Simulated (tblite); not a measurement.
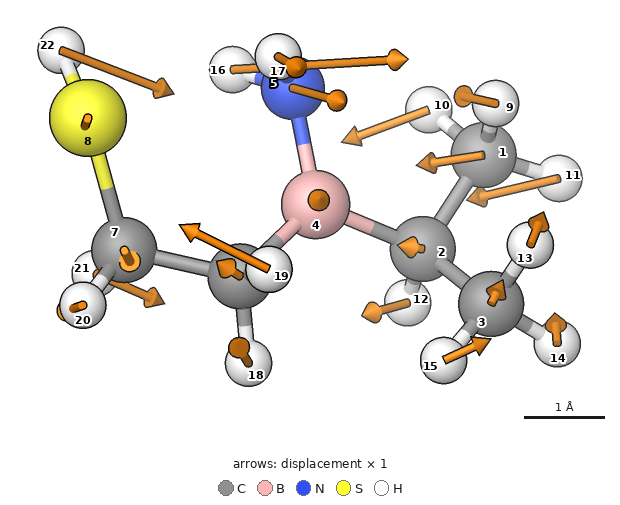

This is a relaxation of C5H14BNS. The starting structure is drawn; orange arrows show the displacements, at their true length. The two geometries are superimposed by the best rigid fit.

Style: ball-and-stick. Shown at a tilt.

Level of theory: GFN2-xTB geometry optimisation, gas phase (tblite). 

> Atoms of which element are displaced furthest, and by how much?

Hydrogen: up to 2.98 Å, against 1.66 Å for nitrogen.

> What happened in the run?

The atom that moves furthest after the best rigid fit is an H atom (2.98 Å). By element the largest moves are H 2.98 Å, N 1.66 Å, S 1.63 Å, C 0.95 Å, B 0.78 Å. Some distances before and after: B–N 1.502 → 1.380 Å, H–S 1.393 → 1.331 Å, H–N 1.049 → 1.007 Å, C–H 1.134 → 1.094 Å. Among the angles between lasting bonds that change: C–S–H 115.3° → 95.8°, B–N–H 108.2° → 123.6°, B–N–H 114.6° → 123.8°. Among other motions, groups turn about B–C by about 80°, B–C by about 60°, C–S by about 50°. After 195 geometry steps the energy has fallen by 44.3 kcal/mol. Cost: 4.2 s on 1 thread of Intel(R) Xeon(R) Processor @ 2.70GHz, with other jobs on the host.
